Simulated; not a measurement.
# Into the molecule: oligophenyl with two units, nitrile ends, rings twisted by 0 degrees, between Cu electrodes

The density of states of oligophenyl with two units, nitrile ends, rings twisted by 0 degrees, between Cu electrodes, layer by layer along the current (PBE). Dotted lines bound the molecule, the dashed one is the Fermi level; the scale's end colour stands for higher values too.

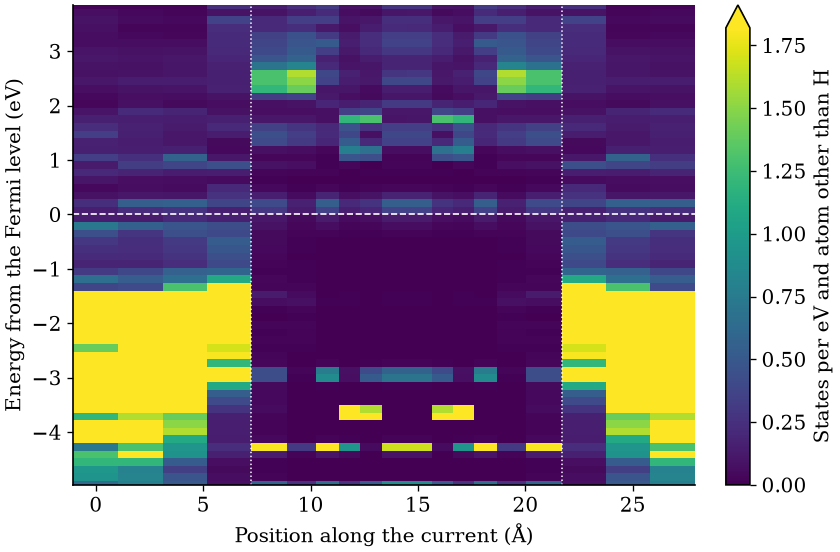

Within 0.15 eV of the Fermi level the electrodes' full layers have 0.15 to 0.24 states per eV and atom. In the molecule's layers it is about 0.20 (N) and 0.088 to 0.25 (C), counted for each atom other than hydrogen. How many electrons get through, the map alone doesn't tell. Semilocal functionals put a molecule's levels too close to the Fermi level, which as a rule makes such junctions conduct too well.

Unless a measurement is named, the values are calculated.

The run (SCF, transmission and DOS, PBE, Cu47H8C14N2, 71 atoms, k-mesh 4×4×1, cutoff 420 eV) took 2.2 min on 1 × NVIDIA GB200 (shared by up to 2 runs) with 16 threads of Arm Neoverse V2, shared host.
